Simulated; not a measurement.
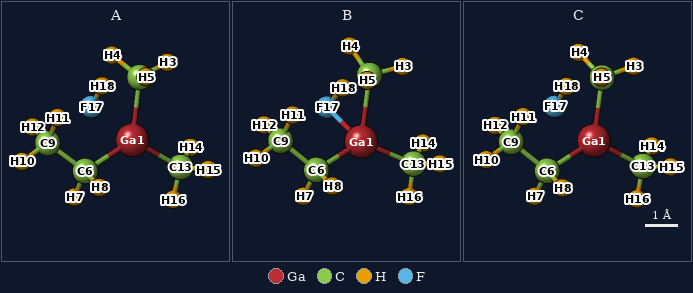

3 geometries from a converged minimum-energy path of C₄H₁₂FGa, shuffled. The picture is a ball-and-stick view, seen at a tilt.

All numbers below come from RKS PBE/def2-SVP. Settings: 7 movable images; climbing image; force threshold 0.03 eV/Å; iteration limit 60; starting path through a guess of the saddle point.

Which frame is the transition state?

Answer. B. In order along the path, whose images run from 0 to 8: A (image 0, 0.00 eV), C (image 2, +0.01 eV), B (image 4, +0.11 eV). Breaking: F–H (0.96 → 2.40 Å), C–Ga (2.04 → 3.30 Å). Forming: C–H (1.96 → 1.11 Å), F–Ga (2.38 → 1.80 Å).

The run took 8.2 min on 4 threads of Arm Neoverse V2 (shared host), peak memory 0.25 GiB.
